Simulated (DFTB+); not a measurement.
BSiNH₅SF: geometry relaxation

The run: geometry relaxation of BSiNH₅SF, SMILES NB[SiH](F)S. Method and program: GFN2-xTB, R-SCC, dispersion built in (DFTB+ 25.1).

The geometry comes from this level: GFN2-xTB.

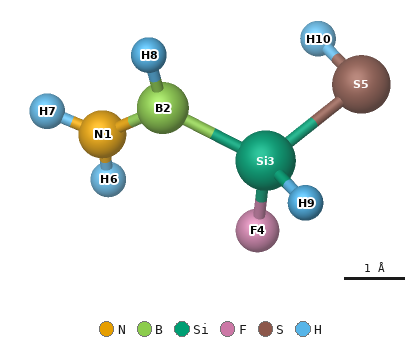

The input geometry (ball-and-stick view, seen on its broad side; atoms are numbered from 1 in the order of the input).

Input (dftb_in.hsd):
```
Geometry {
  TypeNames {
    "N" "B" "Si" "F" "S" "H"
  }
  TypesAndCoordinates [Angstrom] {
    1 -1.134760 -0.973730 -1.006530
    2 -0.938270 -0.283710 0.167510
    3 0.893720 0.048060 0.752200
    4 1.888200 -0.622420 -0.362310
    5 1.437340 2.150120 0.842620
    6 -0.380660 -1.321110 -1.579820
    6 -2.038710 -1.196270 -1.392510
    6 -1.894090 0.067850 0.751730
    6 1.492350 -0.427720 1.990920
    6 0.674880 2.558940 -0.163820
  }
}

Driver = ConjugateGradient {
  MovedAtoms = 1:-1
  MaxForceComponent = 0.001
  MaxSteps = 100
  AppendGeometries = Yes
}

Hamiltonian = xTB {
  Method = "GFN2-xTB"
  Charge = 0
}

Analysis {
  PrintForces = Yes
}

Options {
  WriteResultsTag = Yes
}

ParserOptions {
  ParserVersion = 14
}
```

Launch command:
```bash
dftb+ > dftb.out
```

What the program printed:
```
|  DFTB+ development version (commit: a23bfb2)

Reading input file 'dftb_in.hsd'
Parser version: 14

--------------------------------------------------------------------------------
WARNING!
-> This driver is deprecated and will be removed in future versions.
Please use the GeometryOptimisation driver instead.
Path: dftbplusinput/Driver/ConjugateGradient
Line: 19-24 (File: dftb_in.hsd)

Processed input in HSD format written to 'dftb_pin.hsd'

Starting initialization...
--------------------------------------------------------------------------------
OpenMP threads:              1
Chosen random seed:          116194447
Current stacksize:           unlimited
Mode:                        Conjugate gradient relaxation
Self consistent charges:     Yes
SCC-tolerance:                 0.100000E-04
Max. scc iterations:                    100
Shell resolved Hubbard:      Yes
Spin polarisation:           No
Nr. of up electrons:            15.000000
Nr. of down electrons:          15.000000
Periodic boundaries:         No
Electronic solver:           Relatively robust
Mixer:                       Broyden mixer
Mixing parameter:                  0.200000
Nr. of chrg. vec. in memory:            100
Max. SCC-cycles:                        100
Nr. of moved atoms:                      10
Max. nr. of geometry steps:             100
Force tolerance:               0.100000E-02
tblite library version:      0.3.0
-> parametrization:          GFN2-xTB
-> repulsion:                Yes
-> dispersion:               Yes
-> halogen bonding:          No
-> electrostatics:           Yes
   -> isotropic:             Yes
   -> anisotropic:           Yes
   -> third-order:           Yes
Electronic temperature:              0.950045E-03 H      0.258520E-01 eV
Initial charges:             Set automatically (system chrg:   0.000E+00)
Included shells:             N:  s, p
                             B:  s, p
                            Si:  s, p, d
                             F:  s, p
                             S:  s, p, d
                             H:  s
Extra options:
                             Mulliken analysis
Force type                   original

--------------------------------------------------------------------------------

***  Geometry step: 0

 iSCC Total electronic   Diff electronic      SCC error
    1   -0.16394743E+02    0.00000000E+00    0.12968157E+01
    2   -0.16579582E+02   -0.16394743E+02    0.10012058E+01
    3   -0.16604801E+02   -0.18483842E+00    0.55241830E+00
    4   -0.16592831E+02   -0.25218848E-01    0.45728324E+00
    5   -0.16626231E+02    0.11969516E-01    0.19126300E+00
    6   -0.16627082E+02   -0.33400358E-01    0.13946339E+00
    7   -0.16631924E+02   -0.85022530E-03    0.42000121E-01
    8   -0.16632119E+02   -0.48424612E-02    0.33483327E-01
    9   -0.16632282E+02   -0.19512334E-03    0.14871341E-01
   10   -0.16632321E+02   -0.16268886E-03    0.46664448E-02
   11   -0.16632314E+02   -0.38798146E-04    0.11964329E-02
   12   -0.16632307E+02    0.65060512E-05    0.10150002E-02
   13   -0.16632308E+02    0.71122195E-05    0.40100006E-03
   14   -0.16632308E+02   -0.62716103E-06    0.83500462E-04
   15   -0.16632309E+02   -0.61607466E-06    0.87283921E-04
   16   -0.16632309E+02   -0.55206916E-06    0.16526591E-04
   17   -0.16632309E+02   -0.13682616E-07    0.77828368E-05

Total Energy:                      -16.5194547272 H         -449.5172 eV
Extrapolated to 0K:                -16.5194547272 H         -449.5172 eV
Total Mermin free energy:          -16.5194547272 H         -449.5172 eV
Force related energy:              -16.5194547272 H         -449.5172 eV

Maximal force component:             0.335113E-03
Averaged force norm:                 0.266047E-03

Geometry converged

--------------------------------------------------------------------------------
--------------------------------------------------------------------------------
SCC                                    +       0.01 ( 77.7%)       0.03 ( 90.9%)
--------------------------------------------------------------------------------
Missing                                +       0.00 ( 22.3%)       0.00 (  9.1%)
Total                                  =       0.02 (100.0%)       0.03 (100.0%)
--------------------------------------------------------------------------------
```

File detailed.out:
```
Fermi distribution function

Geometry optimization step: 0

********************************************************************************
 iSCC Total electronic   Diff electronic      SCC error
   17   -0.16632309E+02   -0.13682616E-07    0.77828368E-05
********************************************************************************

Coordinates of moved atoms (au):
    1     -2.14438546     -1.84008289     -1.90206590
    2     -1.77307320     -0.53613416      0.31654800
    3      1.68888591      0.09082023      1.42145189
    4      3.56818061     -1.17620325     -0.68466662
    5      2.71617875      4.06313764      1.59232091
    6     -0.71934309     -2.49653590     -2.98542691
    7     -3.85260327     -2.26062251     -2.63146234
    8     -3.57931110      0.12821791      1.42056372
    9      2.82013258     -0.80827360      3.76229327
   10      1.27533828      4.83569542     -0.30957491

 Total charge:    -0.00000000

 Atomic gross charges (e)
 Atom           Charge
    1      -0.29907013
    2       0.16659508
    3       0.53839898
    4      -0.29772909
    5      -0.41844318
    6       0.17129080
    7       0.16640923
    8      -0.10207851
    9      -0.07434849
   10       0.14897531

Nr. of electrons (up):     30.00000000
Atom populations (up)
 Atom       Population
    1       5.29907013
    2       2.83340492
    3       3.46160102
    4       7.29772909
    5       6.41844318
    6       0.82870920
    7       0.83359077
    8       1.10207851
    9       1.07434849
   10       0.85102469

l-shell populations (up)
 Atom Sh.   l       Population
    1   1   0       1.27065990
    1   2   1       4.02841023
    2   1   0       0.90047924
    2   2   1       1.93292568
    3   1   0       1.37769088
    3   2   1       1.75525246
    3   3   2       0.32865768
    4   1   0       1.76746552
    4   2   1       5.53026358
    5   1   0       1.97540313
    5   2   1       4.43115267
    5   3   2       0.01188737
    6   1   0       0.82870920
    7   1   0       0.83359077
    8   1   0       1.10207851
    9   1   0       1.07434849
   10   1   0       0.85102469

Orbital populations (up)
 Atom Sh.   l   m       Population  Label
    1   1   0   0       1.27065990  s
    1   2   1  -1       1.52640126  p_y
    1   2   1   0       1.32829396  p_z
    1   2   1   1       1.17371501  p_x
    2   1   0   0       0.90047924  s
    2   2   1  -1       0.46423441  p_y
    2   2   1   0       0.63380355  p_z
    2   2   1   1       0.83488772  p_x
    3   1   0   0       1.37769088  s
    3   2   1  -1       0.49632044  p_y
    3   2   1   0       0.53985144  p_z
    3   2   1   1       0.71908058  p_x
    3   3   2  -2       0.08917579  d_xy
    3   3   2  -1       0.05621759  d_yz
    3   3   2   0       0.08998478  d_z2
    3   3   2   1       0.03439991  d_xz
    3   3   2   2       0.05887960  d_x2-y2
    4   1   0   0       1.76746552  s
    4   2   1  -1       1.86991936  p_y
    4   2   1   0       1.82047118  p_z
    4   2   1   1       1.83987304  p_x
    5   1   0   0       1.97540313  s
    5   2   1  -1       1.35426814  p_y
    5   2   1   0       1.46236295  p_z
    5   2   1   1       1.61452159  p_x
    5   3   2  -2       0.00209170  d_xy
    5   3   2  -1       0.00568769  d_yz
    5   3   2   0       0.00155618  d_z2
    5   3   2   1       0.00055050  d_xz
    5   3   2   2       0.00200131  d_x2-y2
    6   1   0   0       0.82870920  s
    7   1   0   0       0.83359077  s
    8   1   0   0       1.10207851  s
    9   1   0   0       1.07434849  s
   10   1   0   0       0.85102469  s

Fermi level:                        -0.3081342714 H           -8.3848 eV
Band energy:                       -15.9469255293 H         -433.9379 eV
TS:                                  0.0000000000 H            0.0000 eV
Band free energy (E-TS):           -15.9469255293 H         -433.9379 eV
Extrapolated E(0K):                -15.9469255293 H         -433.9379 eV
Input / Output electrons (q):     30.0000000000     30.0000000000

Energy H0:                         -16.6945802205 H         -454.2826 eV
Energy SCC:                          0.0622714590 H            1.6945 eV
Total Electronic energy:           -16.6323087615 H         -452.5881 eV
Repulsive energy:                    0.1187551572 H            3.2315 eV
Total energy:                      -16.5194547272 H         -449.5172 eV
Extrapolated to 0:                 -16.5194547272 H         -449.5172 eV
Total Mermin free energy:          -16.5194547272 H         -449.5172 eV
Force related energy:              -16.5194547272 H         -449.5172 eV

Non-constrained calculation

SCC converged

Full geometry written in geo_end.{xyz|gen}

Total Forces
    1      0.000316077714     -0.000213040981     -0.000277732241
    2      0.000044111020      0.000010320443      0.000044370900
    3      0.000004943695     -0.000061295909     -0.000016388308
    4      0.000002635943     -0.000032963606      0.000043362195
    5     -0.000135429700      0.000106974963     -0.000335113476
    6     -0.000324689211      0.000225841013      0.000269526515
    7     -0.000007377681      0.000000272493     -0.000042213540
    8     -0.000022369556      0.000019507140     -0.000003333126
    9      0.000009939011     -0.000002046478      0.000027439231
   10      0.000112158767     -0.000053569079      0.000290081851

Maximal derivative component:        0.335113E-03 au
Max force for moved atoms::          0.335113E-03 au

Dipole moment:   -1.63309387   -1.16336905   -0.85136090 au
Dipole moment:   -4.15091092   -2.95698941   -2.16394373 Debye

Geometry converged
```

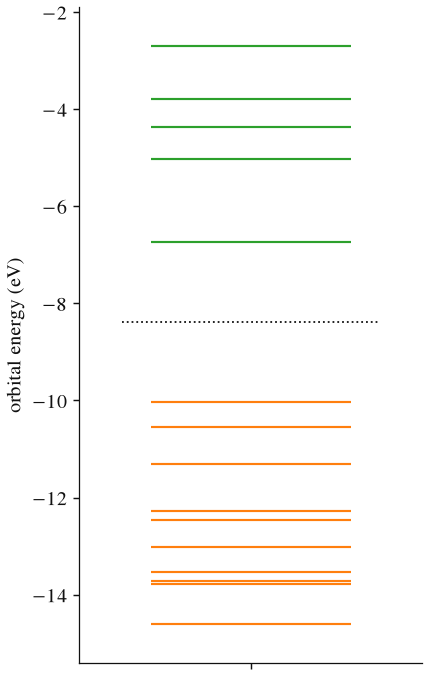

Orbital energies near the frontier; the dotted line parts filled from empty levels, and levels within 0.02 eV of each other stand side by side. Highest filled −10.04 eV, lowest empty −6.73 eV, 3.31 eV apart.

Key numbers:

| quantity | value |
| --- | --- |
| outcome | converged |
| Mermin free energy | −16.519455 hartree |
| basis functions | 35 |
| largest force | 0.025 eV/Å |
| HOMO | −10.04 eV |
| LUMO | −6.73 eV |
| dipole moment | 5.54 D |
| hardware | 1 thread of Intel Xeon (Sapphire Rapids), 32 GiB of memory available, shared host |
| peak memory | 0.073 GiB |

Settings noted for this run: optimiser.

Timing: the DFTB+ run behind this (10 atoms in its input) took 0.08 s (wall time) on one thread of Intel Xeon Platinum 8488C (Sapphire Rapids). The machine was shared, so the time is rough.
